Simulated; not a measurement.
**Run report: C₂Cl₂O₂ (charge +1), geometry relaxation**

The run: geometry relaxation of C₂Cl₂O₂ (oxalyl chloride), charge +1, multiplicity 2. Method and program: HF/3-21G, UHF.

The geometry was optimised with HF/3-21G. Figures and captions count atoms from 1; the log counts them from 0 in places.

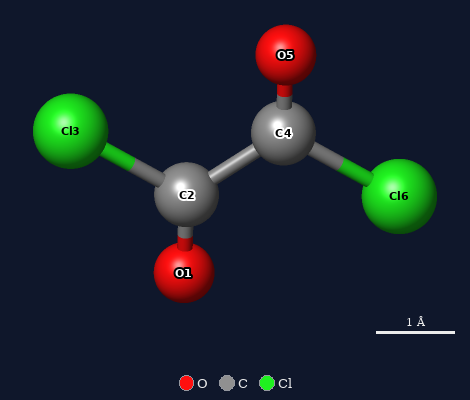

The input geometry (ball-and-stick view, seen at a tilt; atoms are numbered from 1 in the order of the input).

Input:
```yaml
crystal:
  periodic: [false, false, false]
  atoms:
    - {symbol: O, position_ang: [-0.665981, 0.076928, -1.597081]}
    - {symbol: C, position_ang: [-0.358963, -0.371693, -0.554319]}
    - {symbol: Cl, position_ang: [-0.699759, -2.099687, -0.060481]}
    - {symbol: C, position_ang: [0.358956, 0.371696, 0.554316]}
    - {symbol: O, position_ang: [0.665936, -0.076916, 1.597094]}
    - {symbol: Cl, position_ang: [0.699821, 2.099672, 0.060461]}
basis:
  gaussian:
    orbitals: 3-21G.json
total_charge: 1
magnetization:
  spin_polarized: true
  initial_magnetization: 1
hamiltonian:
  xc: hf
relax: {}
```

Launch command:
```bash
dft run molecule.yaml --threads 1 --pin off --max-ram 3480MiB --events-out events.jsonl --progress --plain --runs-dir runs
```

Output:
```
The last accepted step is kept in runs//last_step.txt (removed where the run ends without a failure and the disk answers)
Functional definition: HF
  name "HF"
  exchange = exact_x
  correlation = 0
780 factors; integrals over basis functions are off by at most 2.1e-4 eV
mean field evaluation 1: about -30967.2443 eV, gradient 3.9e1 eV
mean field evaluation 2: about -30967.5166 eV, gradient 3.9e1 eV
mean field evaluation 4: about -30974.7305 eV, gradient 3.6e0 eV
mean field evaluation 8: about -30975.0328 eV, gradient 5.8e-1 eV
mean field evaluation 16: about -30975.1010 eV, gradient 1.1e-1 eV
mean field evaluation 32: about -30975.3614 eV, gradient 2.4e0 eV
mean field evaluation 64: about -30975.3504 eV, gradient 1.0e0 eV
mean field evaluation 96: about -30973.5059 eV, gradient 1.6e1 eV
mean field evaluation 128: about -30970.4593 eV, gradient 9.8e0 eV
mean field evaluation 160: about -30967.0130 eV, gradient 4.0e1 eV
mean field evaluation 192: about -30975.0905 eV, gradient 3.1e-1 eV
mean field evaluation 224: about -30975.5068 eV, gradient 3.6e-1 eV
mean field evaluation 256: about -30974.4592 eV, gradient 5.9e0 eV
mean field evaluation 288: about -30973.1719 eV, gradient 1.0e1 eV
mean field evaluation 320: about -30972.9662 eV, gradient 1.7e1 eV
mean field evaluation 352: about -30971.1153 eV, gradient 4.6e0 eV
mean field -30975.55288006 eV, -1138.3305723584 hartree, gradient 1.8e-5 eV, S^2 1.023428; 6 other end points of the search recorded, 0 dependent functions left out
the calculation of the forces begins
reference -30975.55288006 eV, -1138.3305723584 hartree; 31, 30 occupied and 31, 32 virtual orbitals, 780 factors
relax step   1: F+E_penalty+E_count = -30975.55288006 eV  Δ(F+E_penalty+E_count) = +0.000e0 eV  max|allowed force component| = 3.470e0 eV/Å  Δτ_max = 0.0000 Å  (785 SCF iters, accepted)
these checks for a lower state are left out or cut short: starts, cluster_reference, orbital_swaps, neighbouring_geometries, increment
780 factors; integrals over basis functions are off by at most 2.0e-4 eV
mean field evaluation 384: about -30975.7341 eV, gradient 3.6e-4 eV
mean field -30975.73412126 eV, -1138.3372328498 hartree, gradient 1.7e-5 eV, S^2 1.056471; 1 other end points of the search recorded, 0 dependent functions left out
[... from here on the field's lines of each further geometry are left out, up to the last ...]
relax step   2: F+E_penalty+E_count = -30975.73412126 eV  Δ(F+E_penalty+E_count) = -1.812e-1 eV  max|allowed force component| = 1.822e0 eV/Å  Δτ_max = 0.0468 Å  (158 SCF iters, accepted)
relax step   3: F+E_penalty+E_count = -30975.83498775 eV  Δ(F+E_penalty+E_count) = -1.009e-1 eV  max|allowed force component| = 5.037e-1 eV/Å  Δτ_max = 0.0566 Å  (152 SCF iters, accepted)
relax step   4: F+E_penalty+E_count = -30975.84446002 eV  Δ(F+E_penalty+E_count) = -9.472e-3 eV  max|allowed force component| = 3.220e-1 eV/Å  Δτ_max = 0.0167 Å  (169 SCF iters, accepted)
relax step   5: F+E_penalty+E_count = -30975.84843854 eV  Δ(F+E_penalty+E_count) = -3.979e-3 eV  max|allowed force component| = 1.375e-1 eV/Å  Δτ_max = 0.0213 Å  (169 SCF iters, accepted)
relax step   6: F+E_penalty+E_count = -30975.84446518 eV  Δ(F+E_penalty+E_count) = +3.973e-3 eV  max|allowed force component| = 2.937e-1 eV/Å  Δτ_max = 0.0189 Å  (161 SCF iters, rejected (line search))
relax step   7: F+E_penalty+E_count = -30975.84926802 eV  Δ(F+E_penalty+E_count) = -8.295e-4 eV  max|allowed force component| = 4.600e-2 eV/Å  Δτ_max = 0.0094 Å  (174 SCF iters, accepted)
relax step   8: F+E_penalty+E_count = -30975.84739718 eV  Δ(F+E_penalty+E_count) = +1.871e-3 eV  max|allowed force component| = 2.796e-1 eV/Å  Δτ_max = 0.0144 Å  (178 SCF iters, rejected (line search))
relax step   9: F+E_penalty+E_count = -30975.84951730 eV  Δ(F+E_penalty+E_count) = -2.493e-4 eV  max|allowed force component| = 2.697e-2 eV/Å  Δτ_max = 0.0072 Å  (182 SCF iters, accepted)
relax step  10: F+E_penalty+E_count = -30975.84793279 eV  Δ(F+E_penalty+E_count) = +1.585e-3 eV  max|allowed force component| = 2.359e-1 eV/Å  Δτ_max = 0.0082 Å  (227 SCF iters, rejected (line search))
the calculation of the forces begins
reference -30975.84954554 eV, -1138.3414746137 hartree; 31, 30 occupied and 31, 32 virtual orbitals, 780 factors
relax step  11: F+E_penalty+E_count = -30975.84954554 eV  Δ(F+E_penalty+E_count) = -2.824e-5 eV  max|allowed force component| = 2.889e-3 eV/Å  Δτ_max = 0.0016 Å  (175 SCF iters, accepted)
780 factors; integrals over basis functions are off by at most 2.1e-4 eV
mean field evaluation 576: about -30974.8840 eV, gradient 1.1e-2 eV
mean field evaluation 608: about -30965.1271 eV, gradient 2.8e1 eV
mean field evaluation 640: about -30974.4637 eV, gradient 2.1e0 eV
mean field evaluation 672: about -30972.5969 eV, gradient 1.6e1 eV
mean field evaluation 704: about -30969.5795 eV, gradient 8.1e0 eV
mean field evaluation 736: about -30964.7459 eV, gradient 5.0e1 eV
mean field evaluation 768: about -30974.7240 eV, gradient 2.5e-1 eV
mean field evaluation 800: about -30974.7133 eV, gradient 4.0e-5 eV
```

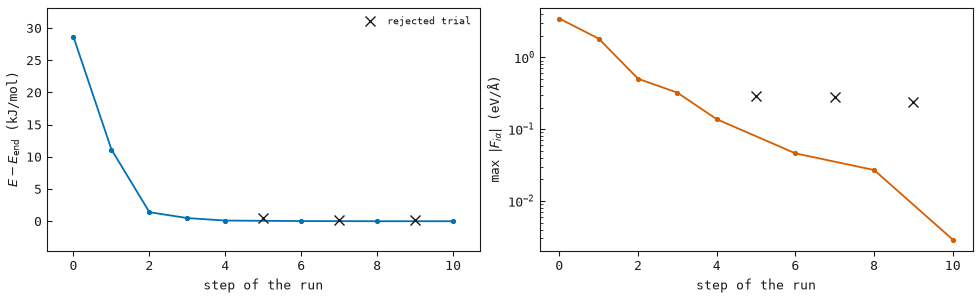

Progress of the relaxation, step by step (the first geometry is step 0 here and step 1 in the log).

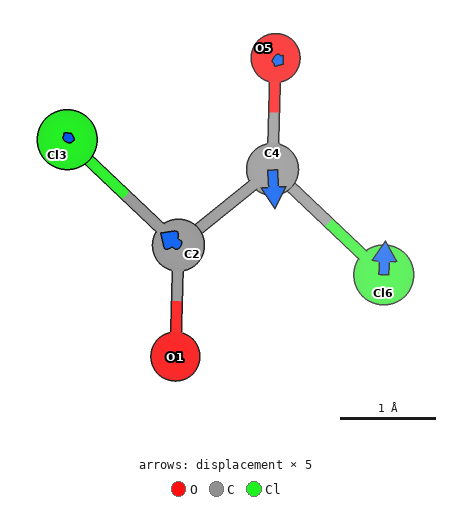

The starting structure with the displacements as blue arrows, magnified 5 times (ball-and-stick view, seen at a tilt). The two geometries are laid on each other by the best rigid fit. After 10 geometry steps the energy has fallen by 28.6 kJ/mol. Largest force component: 3.5 eV/Å at the start, 0.0029 eV/Å at the end. The line search rejected the trial steps at points 5, 7, 9 (counted from 0) and went back. The atom that moves furthest after the best rigid fit is C4 (0.085 Å). By element the largest moves are C 0.085 Å, Cl 0.075 Å, O 0.025 Å. Among the contacts that change: C4–Cl6 1.829 → 1.742 Å, C4–O5 1.176 → 1.248 Å, C2–Cl3 1.829 → 1.771 Å, O1–C2 1.176 → 1.216 Å. Among the angles that change: C2–C4–Cl6 110.7° → 119.7°, O1–C2–C4 125.8° → 118.6°, O5–C4–Cl6 123.4° → 118.6°. (Atoms are counted from 1 in the order of the input.)

```
mean field -30975.84954554 eV, -1138.3414746137 hartree, gradient 2.4e-5 eV, S^2 1.135921; 4 other end points of the search recorded, 0 dependent functions left out
the calculation of the forces begins
reference -30975.84954554 eV, -1138.3414746137 hartree; 31, 30 occupied and 31, 32 virtual orbitals, 780 factors
Total energy: -30975.84954554 eV, -1138.3414746137 hartree
Atom 0 at    -0.667003     0.084958    -1.610664 Å, force    -0.001284     0.000881    -0.000631 eV/Å
Atom 1 at    -0.372891    -0.425767    -0.547054 Å, force     0.000060    -0.002043     0.002889 eV/Å
Atom 2 at    -0.692240    -2.093018    -0.042062 Å, force     0.000840     0.001805    -0.001363 eV/Å
Atom 3 at     0.340582     0.412416     0.481443 Å, force     0.001725    -0.002009    -0.002470 eV/Å
Atom 4 at     0.672832    -0.054005     1.590167 Å, force    -0.001458     0.001757     0.001138 eV/Å
Atom 5 at     0.718730     2.075415     0.128160 Å, force     0.000117    -0.000390     0.000436 eV/Å
Dipole moment:     0.314194     0.404331     0.426688 e Å
```

Trajectory as extended XYZ (Å, eV, eV/Å), 11 frames, from step=1 to step=11:
```
6
Properties=species:S:1:pos:R:3:forces:R:3 step=1 energy=-30975.55288
O    -0.6660    0.0769   -1.5971    0.0078   1.2219  -0.8884
C    -0.3590   -0.3717   -0.5543   -0.5286  -2.8621   0.9009
Cl   -0.6998   -2.0997   -0.0605    0.1699   0.5953  -0.0488
C     0.3590    0.3717    0.5543   -0.7994   2.1859  -3.4703
O     0.6659   -0.0769    1.5971    0.9841  -0.9825   3.0048
Cl    0.6998    2.0997    0.0605    0.1662  -0.1585   0.5019
6
Properties=species:S:1:pos:R:3:forces:R:3 step=2 energy=-30975.73412
O    -0.6707    0.0744   -1.6061    0.0124   0.7075  -0.4963
C    -0.3733   -0.4066   -0.5616   -0.1738  -1.5955   0.7823
Cl   -0.7047   -2.1167   -0.0592    0.1499   0.5616  -0.0700
C     0.3523    0.3866    0.5279   -0.3495   1.3661  -1.8223
O     0.6745   -0.0569    1.6021    0.4177  -0.4017   1.2640
Cl    0.7218    2.1193    0.0969   -0.0567  -0.6380   0.3423
6
Properties=species:S:1:pos:R:3:forces:R:3 step=3 energy=-30975.83499
O    -0.6675    0.0895   -1.6101   -0.0371  -0.1314   0.0132
C    -0.3867   -0.4456   -0.5634    0.2726   0.5037   0.2520
Cl   -0.6970   -2.1015   -0.0528   -0.0494  -0.1657   0.0095
C     0.3420    0.4058    0.4897   -0.0714   0.0986  -0.2337
O     0.6844   -0.0256    1.6017   -0.0569  -0.2657   0.0642
Cl    0.7248    2.0774    0.1348   -0.0578  -0.0397  -0.1051
6
Properties=species:S:1:pos:R:3:forces:R:3 step=4 energy=-30975.84446
O    -0.6668    0.0901   -1.6086   -0.0473  -0.0274  -0.0966
C    -0.3808   -0.4346   -0.5593    0.1630   0.1051   0.3220
Cl   -0.6949   -2.1015   -0.0477   -0.0033   0.0313  -0.0357
C     0.3428    0.4097    0.4895   -0.0345   0.0366  -0.1282
O     0.6787   -0.0412    1.5997   -0.0527  -0.0847  -0.0529
Cl    0.7212    2.0774    0.1263   -0.0252  -0.0608  -0.0085
6
Properties=species:S:1:pos:R:3:forces:R:3 step=5 energy=-30975.84844
O    -0.6678    0.0849   -1.6095   -0.0580   0.0588  -0.1092
C    -0.3782   -0.4249   -0.5503    0.1375  -0.0320   0.1348
Cl   -0.6873   -2.0922   -0.0403   -0.0277  -0.0211  -0.0047
C     0.3443    0.4137    0.4830   -0.1033  -0.0174  -0.0354
O     0.6683   -0.0577    1.5910    0.0330   0.0328  -0.0028
Cl    0.7207    2.0762    0.1262    0.0184  -0.0211   0.0174
6
Properties=species:S:1:pos:R:3:forces:R:3 step=6 energy=-30975.84446 accepted=F
O    -0.6717    0.0853   -1.6084    0.0826  -0.0024  -0.0871
C    -0.3596   -0.4272   -0.5519   -0.2937   0.0607   0.1298
Cl   -0.6924   -2.0895   -0.0367    0.0582  -0.0180  -0.0304
C     0.3324    0.4191    0.4845    0.2374  -0.1876  -0.1146
O     0.6710   -0.0623    1.5854   -0.0452   0.0883   0.0643
Cl    0.7203    2.0746    0.1270   -0.0393   0.0590   0.0380
6
Properties=species:S:1:pos:R:3:forces:R:3 step=7 energy=-30975.84927
O    -0.6664    0.0841   -1.6120    0.0107   0.0040  -0.0200
C    -0.3696   -0.4265   -0.5501   -0.0114  -0.0051   0.0412
Cl   -0.6962   -2.0905   -0.0376    0.0078  -0.0046  -0.0160
C     0.3449    0.4114    0.4794   -0.0460   0.0124  -0.0005
O     0.6733   -0.0559    1.5887    0.0232  -0.0018   0.0026
Cl    0.7140    2.0774    0.1316    0.0158  -0.0049  -0.0072
6
Properties=species:S:1:pos:R:3:forces:R:3 step=8 energy=-30975.84740 accepted=F
O    -0.6693    0.0817   -1.6075    0.0640   0.0473   0.1023
C    -0.3696   -0.4253   -0.5406   -0.0658   0.0454  -0.1585
Cl   -0.6938   -2.0924   -0.0517    0.0172  -0.0639   0.0808
C     0.3437    0.4143    0.4875   -0.1087   0.0152  -0.2796
O     0.6706   -0.0555    1.5919    0.0825  -0.0130   0.2040
Cl    0.7185    2.0773    0.1203    0.0108  -0.0310   0.0511
6
Properties=species:S:1:pos:R:3:forces:R:3 step=9 energy=-30975.84952
O    -0.6670    0.0851   -1.6107   -0.0028  -0.0024   0.0005
C    -0.3733   -0.4255   -0.5468   -0.0069  -0.0036   0.0018
Cl   -0.6914   -2.0933   -0.0421    0.0001   0.0059  -0.0037
C     0.3390    0.4127    0.4817    0.0270  -0.0063  -0.0008
O     0.6730   -0.0540    1.5899   -0.0111   0.0043   0.0007
Cl    0.7197    2.0750    0.1280   -0.0063   0.0022   0.0014
6
Properties=species:S:1:pos:R:3:forces:R:3 step=10 energy=-30975.84793 accepted=F
O    -0.6677    0.0824   -1.6092    0.0544   0.0386   0.1018
C    -0.3706   -0.4241   -0.5417   -0.0654  -0.0230  -0.1236
Cl   -0.6943   -2.0936   -0.0494    0.0202  -0.0055   0.0514
C     0.3422    0.4135    0.4876   -0.0653   0.0468  -0.2359
O     0.6724   -0.0565    1.5919    0.0552   0.0078   0.1435
Cl    0.7179    2.0784    0.1207    0.0008  -0.0646   0.0628
6
Properties=species:S:1:pos:R:3:forces:R:3 step=11 energy=-30975.84955
O    -0.6670    0.0850   -1.6107   -0.0013   0.0009  -0.0006
C    -0.3729   -0.4258   -0.5471    0.0001  -0.0020   0.0029
Cl   -0.6922   -2.0930   -0.0421    0.0008   0.0018  -0.0014
C     0.3406    0.4124    0.4814    0.0017  -0.0020  -0.0025
O     0.6728   -0.0540    1.5902   -0.0015   0.0018   0.0011
Cl    0.7187    2.0754    0.1282    0.0001  -0.0004   0.0004
```

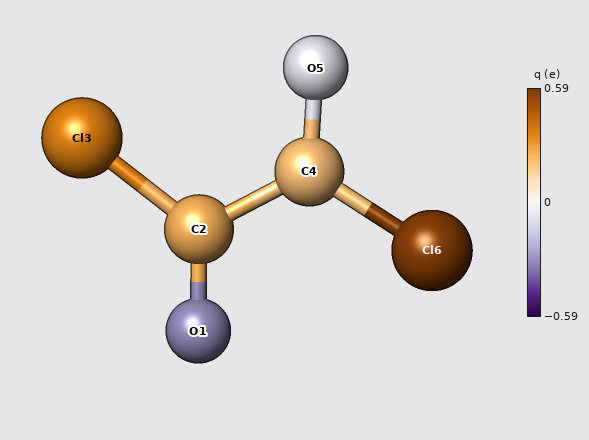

Mulliken charges, as the colour of each atom (ball-and-stick view, seen on its broad side; atoms are numbered from 1 in the order of the input). By element: O −0.30 to −0.07, C +0.20 to +0.25 and Cl +0.35 to +0.56 e.

Key numbers:

```json
{"quantity": "outcome", "value": "converged"}
{"quantity": "total energy", "value": "−1138.341475 hartree"}
{"quantity": "basis functions", "value": "62"}
{"quantity": "largest force", "value": "0.004 eV/Å"}
{"quantity": "⟨S²⟩", "value": "1.136"}
{"quantity": "SCF solution under orbital rotations", "value": "stable"}
{"quantity": "hardware", "value": "1 thread of Arm Neoverse V1, 24 GiB of memory available, shared host"}
{"quantity": "wall time", "value": "49 s"}
{"quantity": "peak memory", "value": "0.19 GiB"}
```

Remarks:

⟨S²⟩ is 1.14 against 0.75 for a pure state: the solution is spin-contaminated.
